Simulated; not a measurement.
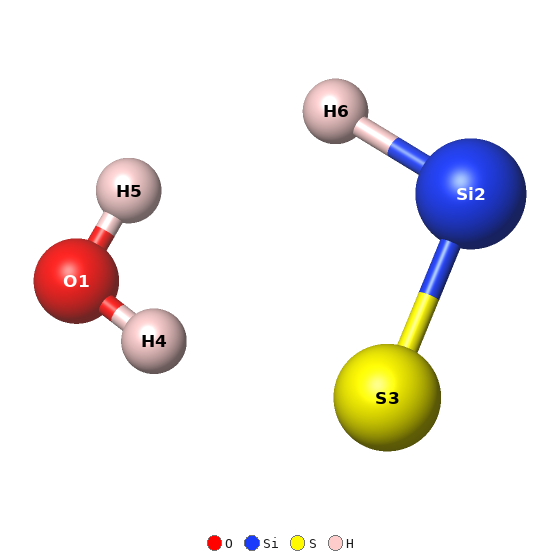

Numbered structure. State: charge −1, singlet. The geometry was computed by an optimisation with PBE0-D4/def2-TZVPD. No frequency run is at hand to confirm it as a minimum.

How are the neighbours of atom 2 arranged?

Answer. Si2 has 2 neighbours (S3 at 2.05, H6 at 1.58 Å); the arrangement is bent.

What is the geometry at O1?

Answer. O1 has 2 neighbours (H4 at 0.98, H5 at 0.96 Å); the arrangement is bent.

The PBE0-D4/def2-TZVPD run behind this (6 atoms in its input) needed 21 s of wall time on 2 threads of Arm Neoverse V2. The host was shared, so the time is rough. The program was a development build.
